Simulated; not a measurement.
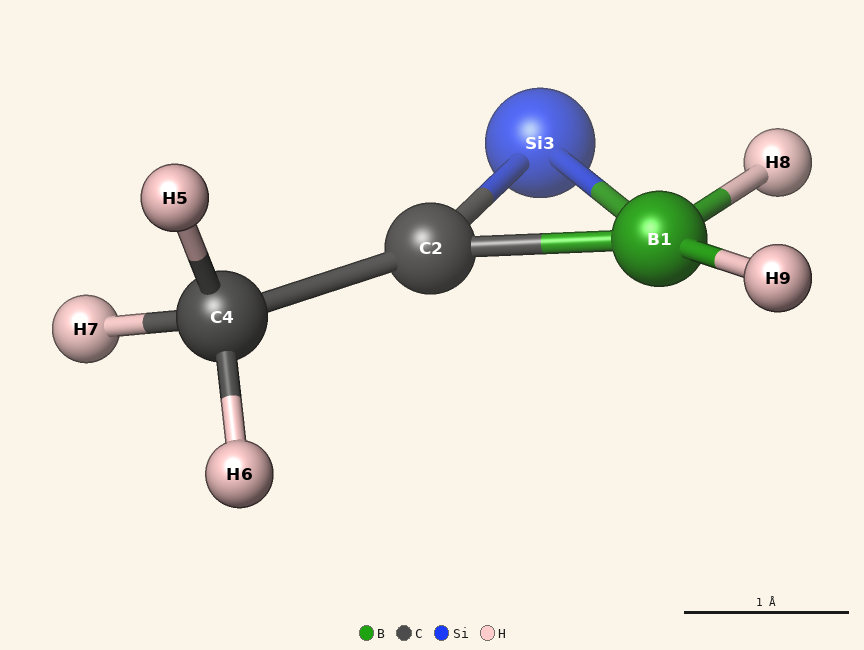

Orthographic view. Depth is shown by fading: the farther an atom, the more it takes the colour of the background. The geometry was computed by an optimisation with PBE0-D4/def2-TZVP. No frequency run is at hand to confirm it as a minimum.

Write a Z-matrix (Å, degrees) in the order of the atom numbers, with these reference atoms: 2 to 1; 3 to 2, 1; 4 to 2, 1, 3; 5 to 4, 2, 1; 6 to 4, 5, 2; 7 to 4, 6, 5; 8 to 1, 2, 4; 9 to 1, 8, 3.

```
B  
C    1   1.452
Si   2   1.764   1    81.2
C    2   1.482   1   136.4   3   180.0
H    4   1.095   2   109.9   1    71.3
H    4   1.093   5   106.3   2   120.5
H    4   1.092   6   108.3   5  -115.2
H    1   1.292   2   110.8   4  -179.6
H    1   1.191   8   107.8   3   179.4
```

The PBE0-D4/def2-TZVP run behind this (9 atoms in its input) took 23 s on 2 threads of Arm Neoverse V2. The host was shared, and the program was a development build.
